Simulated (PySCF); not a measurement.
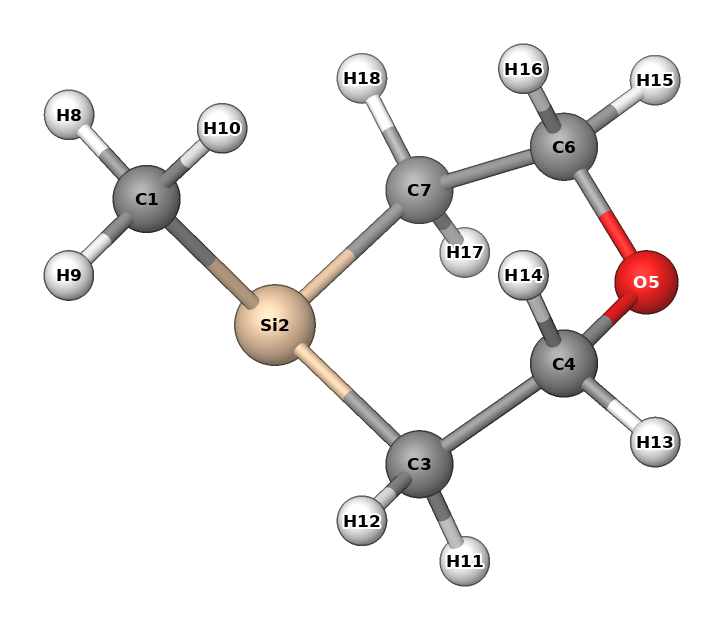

State: neutral, doublet. The geometry was computed by an optimisation with GFN2-xTB. No frequency run is at hand to confirm it as a minimum. Method: UKS B3LYP, pcH-1 on C H O Si, non-relativistic (PySCF 2.14.0). Fermi-contact and spin-dipolar terms alone, no spin-orbit part.

Question: Which nucleus has the largest dipolar (anisotropic) hyperfine coupling?

Answer: 29Si at Si2: principal values −162.9, 81.1, 81.8 MHz.

List the isotropic and dipolar parts for the nuclei with the largest dipolar parts, one of each equivalent set.

```json
{"atom": "Si2", "isotope": "29Si", "a_iso (MHz)": "−501.2", "dipolar part (MHz)": "−162.9, 81.1, 81.8"}
{"atom": "C3", "isotope": "13C", "a_iso (MHz)": "20.0", "dipolar part (MHz)": "−5.1, −4.8, 9.9"}
{"atom": "C1", "isotope": "13C", "a_iso (MHz)": "35.0", "dipolar part (MHz)": "−4.5, −4.4, 8.9"}
{"atom": "H11", "isotope": "1H", "a_iso (MHz)": "4.5", "dipolar part (MHz)": "−4.5, −2.4, 6.9"}
{"atom": "H8", "isotope": "1H", "a_iso (MHz)": "1.0", "dipolar part (MHz)": "−4.5, −2.5, 6.9"}
{"atom": "H12", "isotope": "1H", "a_iso (MHz)": "−2.7", "dipolar part (MHz)": "−4.1, −1.8, 5.9"}
{"atom": "C4", "isotope": "13C", "a_iso (MHz)": "14.6", "dipolar part (MHz)": "−3.0, −2.8, 5.8"}
{"atom": "H10", "isotope": "1H", "a_iso (MHz)": "56.6", "dipolar part (MHz)": "−4.1, 0.0, 4.0"}
```

The geometry is semi-empirical. Around Si such bond lengths and angles can be off by a tenth of an ångström or more and by several degrees, and values that hang on the shape move with them.

Run time: the PySCF run behind this (18 atoms in its input) took 95 s of wall time on one thread of Arm Neoverse V2, with a peak memory of 1 GiB. The host was shared, so the time is rough.
